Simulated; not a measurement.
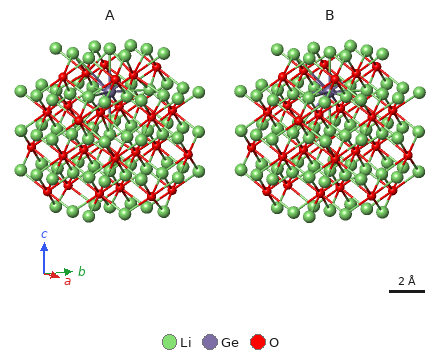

Two geometries of a defect cell of composition Li₆₃GeO₃₂ (cell charge +3), drawn at one scale. One is the start of a relaxation, the other its converged end. A ball-and-stick model of the atoms within 5.8 Å of the atom that moves most (axes of the cell of the calculation (origin shifted)), seen slightly off an axis.

Level of theory: DFT, PBEsol, PAW, plane waves. Settings: plane-wave cutoff 420 eV; k-point mesh 1 × 1 × 1; mesh shifted by (0.25, 0.25, 0.25); no spin polarisation; atoms relaxed in a fixed cell; force threshold 0.03 eV/Å; at most 80 steps.

> Which of the two is the end point?

Structure A is the relaxed one. Over 5 geometry steps the energy falls by 4.670 eV per cell of the calculation. Largest force component: 2.4 eV/Å at the start, 0.0092 eV/Å at the end. The largest move is that of a Li atom, 0.23 Å roughly along −c. By element the largest moves are Li 0.23 Å, O 0.22 Å, Ge 0.05 Å. The lattice vectors keep their values. Near-neighbour distances that change, for instance: Li–O 1.950 → 2.306 Å, Li–O 1.973 → 2.310 Å, Li–O 1.993 → 2.309 Å, Ge–O 2.045 → 1.781 Å. Among the angles between lasting bonds that change: O–Li–O 111.7° → 89.7°, O–Li–O 110.1° → 89.7°, O–Li–O 109.1° → 89.7°. Cost: 44 s on 7 threads of Arm Neoverse-V2, peak memory 1.7 GiB.

Limits of the set-up: the cell is charged, on a uniform background, and energies carry no finite-size correction.
